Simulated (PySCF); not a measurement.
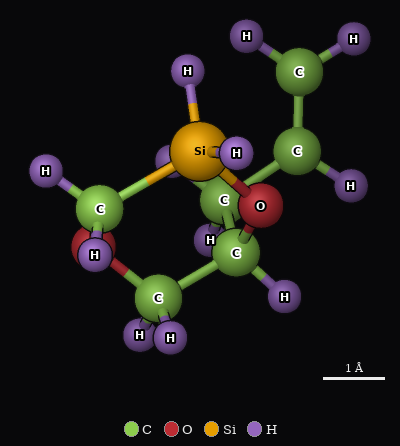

**Figure 1.** The structure (ball-and-stick view, seen at a tilt).

NMR shielding calculation, with input and output: C6H12O2Si

C6H12O2Si, computed with GIAO CAM-B3LYP/6-31G* NMR shielding, non-relativistic, gas phase (PySCF 2.14.0).

The geometry comes from this level: GFN2-xTB. Figures and captions count atoms from 1; the log counts them from 0 in places.

### Input
```
{"job": {"xc": "CAM-B3LYP", "basis": "6-31G*", "kind": "nmr", "pop": false}, "charge": 0, "multiplicity": 1}
C      2.585166     1.396792     0.850109
C      2.343334     0.212250     0.322445
C      1.263646    -0.065322    -0.672263
C      0.240008    -1.060646    -0.111655
C     -0.914911    -1.264411    -1.103544
O     -1.616236    -0.083776    -1.378077
C     -2.469359     0.325993    -0.305843
Si    -1.402064     0.518665     1.271885
O     -0.259146    -0.625103     1.127034
H      2.011354     2.266754     0.575787
H      3.369131     1.551488     1.571609
H      2.930437    -0.648616     0.615814
H      0.738481     0.854527    -0.933924
H      1.693597    -0.496033    -1.580352
H      0.722556    -2.029036     0.076051
H     -1.597443    -2.026207    -0.696671
H     -0.518849    -1.612849    -2.060798
H     -2.932633     1.247525    -0.654877
H     -3.266165    -0.421656    -0.184897
H     -0.829151     1.865382     1.294840
H     -2.100674     0.111225     2.480849
```

The first line tells a small driver script what to run in PySCF; the rest is the geometry in Å.

Launched with:
```bash
OMP_NUM_THREADS=1 python <driver script> task.json out
```

### Log
```
coarse grid: 17752 points
cycle   1  E = -675.4984413719  dE =  1.514e+00  |g| = 8.762e-01  |ddm| = 4.130e+00
cycle   2  E = -675.4190893421  dE =  7.935e-02  |g| = 1.128e+00  |ddm| = 1.594e+00
cycle   3  E = -675.6516900314  dE = -2.326e-01  |g| = 7.126e-02  |ddm| = 9.368e-01
cycle   4  E = -675.6526559059  dE = -9.659e-04  |g| = 3.091e-02  |ddm| = 8.729e-02
cycle   5  E = -675.6528944574  dE = -2.386e-04  |g| = 7.119e-03  |ddm| = 3.317e-02
cycle   6  E = -675.6529039879  dE = -9.531e-06  |g| = 2.787e-03  |ddm| = 8.543e-03
final grid: 166056 points
cycle   7  E = -675.5704340688  dE = -2.246e-05  |g| = 4.542e-03  |ddm| = 1.765e-02
cycle   8  E = -675.5704339595  dE =  1.093e-07  |g| = 4.965e-03  |ddm| = 8.791e-03
cycle   9  E = -675.5704389989  dE = -5.039e-06  |g| = 6.087e-04  |ddm| = 4.135e-03
cycle  10  E = -675.5704390723  dE = -7.339e-08  |g| = 1.384e-04  |ddm| = 6.042e-04
cycle  11  E = -675.5704390773  dE = -5.002e-09  |g| = 3.041e-05  |ddm| = 2.179e-04
cycle  12  E = -675.5704390775  dE = -2.474e-10  |g| = 8.902e-06  |ddm| = 4.428e-05
```

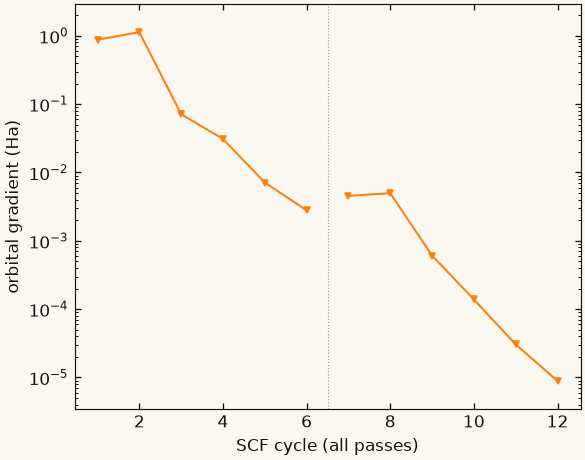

**Figure 2.** Convergence of the self-consistent field: orbital gradient against the SCF cycle. The dotted line marks the change from a coarse to the final integration grid. The first 6 cycles use a coarse grid, the final grid takes over at cycle 7, and the field converges after 12 cycles in all.

```
converged SCF energy = -675.5704390775

GIAO shielding tensors (ppm)
atom      isotropic    diamagn.    paramagn.     s11        s22        s33       span
  0 C       82.245     256.880    -174.635    -21.204    100.060    167.879    189.083
  1 C       64.100     250.771    -186.671    -45.557     69.189    168.669    214.227
  2 C      155.916     250.160     -94.244    137.888    160.680    169.182     31.294
  3 C      126.909     240.662    -113.752    110.631    124.736    145.362     34.731
  4 C      124.477     244.967    -120.490    105.152    120.243    148.035     42.882
  5 O      338.949     391.730     -52.781    308.099    332.459    376.288     68.190
  6 C      137.587     245.568    -107.981    111.790    115.316    185.657     73.867
  7 Si     433.812     882.862    -449.049    401.000    427.898    472.538     71.538
  8 O      315.291     392.365     -77.074    264.111    329.078    352.684     88.573
  9 H       27.078      33.860      -6.782     23.662     26.466     31.107      7.445
 10 H       27.285      28.424      -1.139     24.419     26.398     31.037      6.617
 11 H       26.345      29.097      -2.752     24.081     26.166     28.787      4.706
 12 H       29.331      34.789      -5.458     26.333     30.250     31.409      5.076
 13 H       30.506      31.389      -0.884     26.257     29.810     35.450      9.194
 14 H       28.667      31.053      -2.386     25.671     27.424     32.906      7.235
 15 H       28.668      30.497      -1.828     24.395     28.552     33.059      8.664
 16 H       28.902      30.578      -1.675     25.308     27.991     33.408      8.099
 17 H       28.893      29.524      -0.631     25.765     26.640     34.274      8.510
 18 H       28.902      29.015      -0.112     24.576     27.621     34.510      9.934
 19 H       26.978      32.393      -5.415     22.956     25.956     32.023      9.067
 20 H       27.488      30.455      -2.967     24.151     24.917     33.396      9.245
```

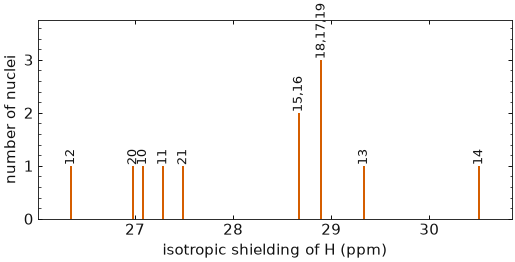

**Figure 3.** Isotropic shieldings of the hydrogen nuclei in this fixed geometry, labelled by atom number; shielding grows to the right, so chemical shift grows to the left. The least shielded is H12 (26.3 ppm), the most shielded H14 (30.5 ppm).

### Summary

| quantity | value |
| --- | --- |
| outcome | converged |
| total energy | −675.570439 hartree |
| HOMO | −7.90 eV |
| LUMO | 1.88 eV |
| dipole moment | 0.65 D |
| isotropic shielding, C | 64.1 to 155.9 ppm |
| isotropic shielding, O | 315.3 to 338.9 ppm |
| isotropic shielding, Si | 433.8 ppm |
| isotropic shielding, H | 26.3 to 30.5 ppm |
| hardware | 1 CPU thread, shared host |
| wall time | 34 s |
| peak memory | 0.84 GiB |

Hardware used: one thread of Intel Xeon at 2.8 GHz. The machine was shared with other jobs.
